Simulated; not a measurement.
O: several calculations on one system

Part 1: Relaxation

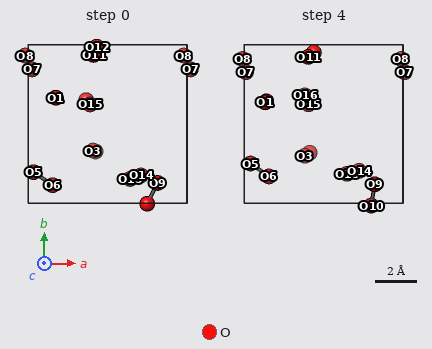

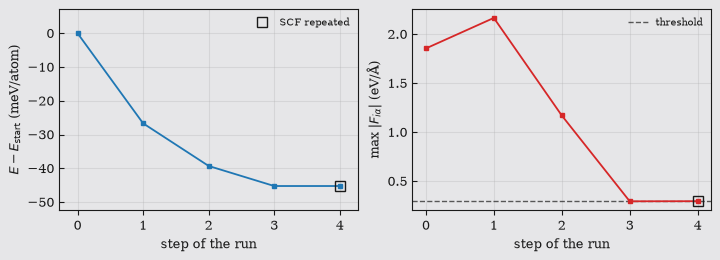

First and last geometry of a relaxation of an amorphous cell of composition O, with the history of the run. Style: ball-and-stick. Shown: the cell of the calculation, along the c axis.

The cell holds 8 O2. The run prepares the start of a later molecular dynamics calculation, from a guessed geometry.

Computed with DFT PBE-D3(BJ), scalar-relativistic, plane waves, PAW. (plane-wave cutoff 420 eV; k-point mesh 1 × 1 × 1; occupations fermi dirac; smearing width 0.02 eV; collinear spin; atoms relaxed in a fixed cell; force threshold 0.3 eV/Å; at most 15 steps)

Read the history and describe the run.

Answer. It converged. The largest moves, 0.52 Å, are those of O atoms. The cell stays as it was. Some distances before and after: O–O 1.246 → 1.222 Å. After 3 accepted moves (4 points after the start) the energy has fallen by 45.3 meV per atom. The largest force component goes from 1.9 to 0.29 eV/Å. 1 step only repeated the SCF at the same geometry. The run took 27 s on 1 thread of Arm Neoverse V1, with other jobs on the host, peak memory 0.51 GiB.

```json
{"step": "0", "E − E(0), meV/atom": "0.00", "largest force component, eV/Å": "1.8536", "note": ""}
{"step": "1", "E − E(0), meV/atom": "-26.69", "largest force component, eV/Å": "2.1651", "note": ""}
{"step": "2", "E − E(0), meV/atom": "-39.31", "largest force component, eV/Å": "1.1694", "note": ""}
{"step": "3", "E − E(0), meV/atom": "-45.25", "largest force component, eV/Å": "0.2938", "note": ""}
{"step": "4", "E − E(0), meV/atom": "-45.25", "largest force component, eV/Å": "0.2948", "note": "same geometry, SCF repeated"}
```

Limits of the set-up: the periodic images lie only 7.9 Å apart, so the values are limited by the cell's size.

Part 2: Dynamics

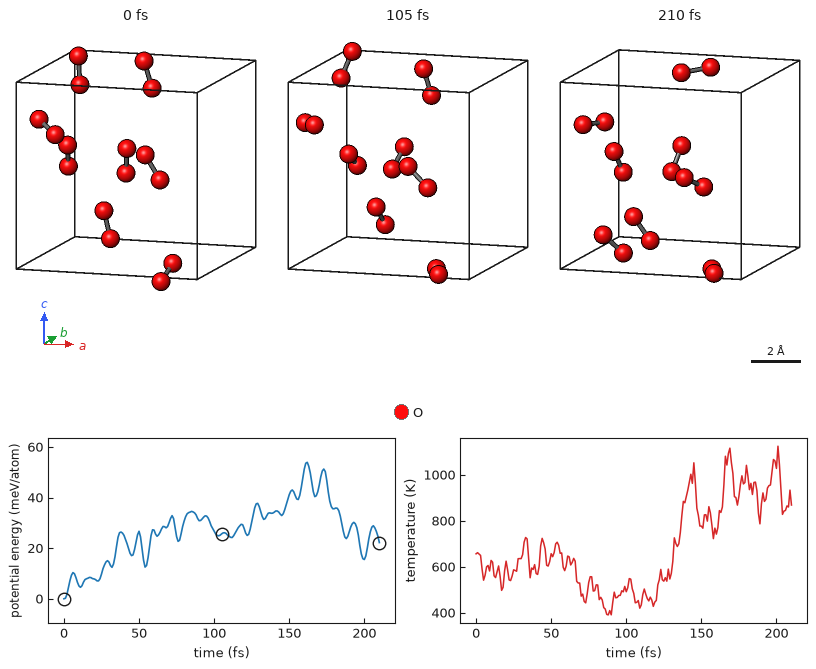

First-principles dynamics of a periodic cell with 8 O2 at 0.87 g/cm³, 210 fs long. Frames and the history of the run. The picture is a ball-and-stick view of the simulation cell, seen slightly off an axis. Atoms that leave the cell re-enter on the other side.

These are results of an electronic-structure code, DFT PBE-D3(BJ), scalar-relativistic, plane waves, PAW, not measurements. Settings: plane-wave cutoff 420 eV; k-point mesh 1 × 1 × 1; Fermi-Dirac smearing 0.02 eV; spin collinear; Langevin thermostat (NVT); set temperature 700 K; time step 1 fs; friction 0.02 per fs.

Input
```yaml
crystal:
  lattice:
    - [7.877294, 0.0, 0.0]
    - [0.0, 7.877294, 0.0]
    - [0.0, 0.0, 7.877294]
  atoms:
    - { symbol: O, position: [0.13184012, 0.63553453, 1.03337447], spin: 0.56 }
    - { symbol: O, position: [0.13850339, 0.6422232, 0.87900241], spin: 0.56 }
    - { symbol: O, position: [0.3823099, 0.29894402, 0.27748247], spin: 0.56 }
    - { symbol: O, position: [0.41231475, 0.3179813, 0.12645681], spin: 0.56 }
    - { symbol: O, position: [0.03915111, 0.24997963, 0.75629875], spin: 0.56 }
    - { symbol: O, position: [0.15499462, 0.16847011, 0.69437797], spin: 0.56 }
    - { symbol: O, position: [0.01085755, 0.82555956, 0.51671455], spin: 0.56 }
    - { symbol: O, position: [-0.01175279, 0.90905201, 0.38806647], spin: 0.56 }
    - { symbol: O, position: [0.82199958, 0.11855501, 1.05182528], spin: 0.56 }
    - { symbol: O, position: [0.80000788, -0.01504237, 0.97592007], spin: 0.56 }
    - { symbol: O, position: [0.40264729, 0.92254327, 0.97203942], spin: 0.56 }
    - { symbol: O, position: [0.43824702, 0.94996258, 0.82392811], spin: 0.56 }
    - { symbol: O, position: [0.64768372, 0.18504645, 0.61079349], spin: 0.56 }
    - { symbol: O, position: [0.72381405, 0.20396454, 0.47747014], spin: 0.56 }
    - { symbol: O, position: [0.40428947, 0.62318921, 0.5557195], spin: 0.56 }
    - { symbol: O, position: [0.38147023, 0.67945806, 0.41302199], spin: 0.56 }
magnetization:
  spin_polarized: true
basis:
  ecutwfc: 420.0
kpoints:
  mp_grid: { grid: [1, 1, 1] }
hamiltonian:
  xc: pbe
  dispersion: d3bj
scf:
  occupations: { method: fermi_dirac, width: 0.02 }
  lower_state_search: "off"
md:
  timestep: 1
  n_steps: 210
  ensemble: nvt_langevin
  temperature: 700.0
  initial_velocities: maxwell_boltzmann
  seed: 583116
  friction: 0.02
```

Launched with:
```bash
dft run input.yaml --threads 1 --pin off --max-ram 3072MiB --backend cpu --events-out ev --progress --plain --runs-dir out
```

**Describe the run.**

Over the second half the temperature averages 800 K (spread ±200 K). The potential energy in the second half lies on average 33.4 meV per atom above the first frame. In the second half of the run the atoms are, in the root-mean-square, this far from where they began (common drift taken out): O 0.67 Å. The heavy atoms stay within a fraction of a molecule's size of their starting places; so short a run doesn't tell a liquid from a solid.

Limits of the set-up: the periodic images lie only 7.9 Å apart, so the values are limited by the cell's size.

Part 3: Dynamics

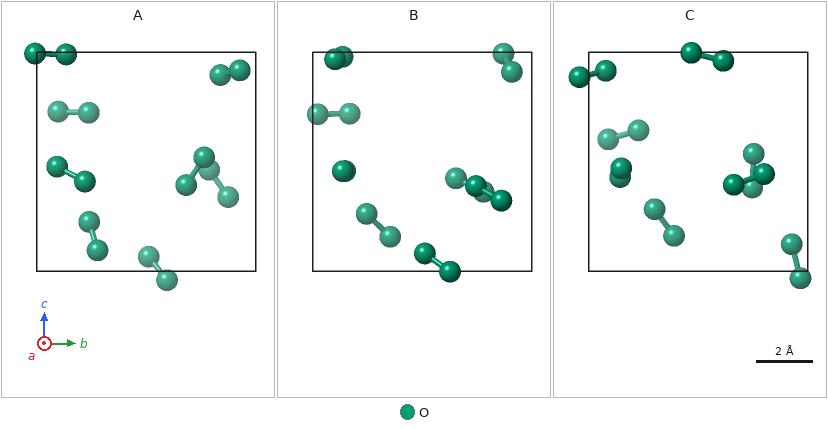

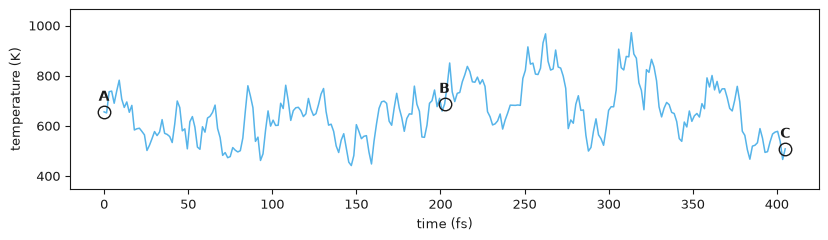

Molecular dynamics of a periodic cell with 8 O2 at 0.87 g/cm³, 405 fs long. It starts from the last geometry of an earlier run, with fresh velocities. Frames (A at 0 fs, B at 202 fs, C at 405 fs) and the history of the run. A ball-and-stick model of the simulation cell, seen along the a axis. Atoms that leave the cell re-enter on the other side.

The calculation used an electronic-structure code, DFT PBE-D3(BJ), scalar-relativistic, plane waves, PAW. Settings: plane-wave cutoff 420 eV; k-point mesh 1 × 1 × 1; Fermi-Dirac smearing 0.02 eV; spin collinear; Langevin thermostat (NVT); set temperature 700 K; time step 1.5 fs; friction 0.02 per fs.

The input:
```yaml
crystal:
  lattice:
    - [7.877294, 0.0, 0.0]
    - [0.0, 7.877294, 0.0]
    - [0.0, 0.0, 7.877294]
  atoms:
    - { symbol: O, position: [0.04084735, 0.50703906, 1.06281558], spin: 1.0 }
    - { symbol: O, position: [0.12585874, 0.59049055, 0.95558223], spin: 1.0 }
    - { symbol: O, position: [0.29746373, 0.2349474, 0.22159152], spin: 1.0 }
    - { symbol: O, position: [0.37735487, 0.27307492, 0.09160757], spin: 1.0 }
    - { symbol: O, position: [0.1387025, 0.2332667, 0.71993446], spin: 1.0 }
    - { symbol: O, position: [0.06364237, 0.09376879, 0.72514496], spin: 1.0 }
    - { symbol: O, position: [0.01189085, 0.78303011, 0.45942589], spin: 1.0 }
    - { symbol: O, position: [0.03479536, 0.86985283, 0.33482769], spin: 1.0 }
    - { symbol: O, position: [0.76507985, 0.13000601, 0.98628173], spin: 1.0 }
    - { symbol: O, position: [0.82284542, -0.01234795, 0.99034291], spin: 1.0 }
    - { symbol: O, position: [0.36763001, 0.83417769, 0.89233981], spin: 1.0 }
    - { symbol: O, position: [0.50111043, 0.92281198, 0.91353005], spin: 1.0 }
    - { symbol: O, position: [0.62528644, 0.08869005, 0.47392033], spin: 1.0 }
    - { symbol: O, position: [0.69206436, 0.21553887, 0.40574361], spin: 1.0 }
    - { symbol: O, position: [0.39401558, 0.76011407, 0.51618565], spin: 1.0 }
    - { symbol: O, position: [0.36545361, 0.67803012, 0.38966274], spin: 1.0 }
magnetization:
  spin_polarized: true
basis:
  ecutwfc: 420.0
kpoints:
  mp_grid: { grid: [1, 1, 1] }
hamiltonian:
  xc: pbe
  dispersion: d3bj
scf:
  occupations: { method: fermi_dirac, width: 0.02 }
  lower_state_search: "off"
md:
  timestep: 1.5
  n_steps: 270
  ensemble: nvt_langevin
  temperature: 700.0
  initial_velocities: maxwell_boltzmann
  seed: 52603
  friction: 0.02
```

Command:
```bash
dft run input.yaml --threads 1 --pin off --max-ram 3072MiB --backend cpu --events-out ev --progress --plain --runs-dir out
```

Q: Describe the run.

A: Over the second half the temperature averages 699 K (spread ±117 K). The potential energy still changes at the end, so equilibrium isn't shown. The potential energy in the second half lies on average 6.0 meV per atom above the first frame. Root-mean-square distances from the starting positions over the second half, with the common drift of all atoms taken out: O 1.08 Å. The molecules turn and drift from their places.

Limits of the set-up: the periodic images lie only 7.9 Å apart, so the values are limited by the cell's size.

The run took 28 min on 1 thread of Arm Neoverse V1, on a shared host, peak memory 0.54 GiB.
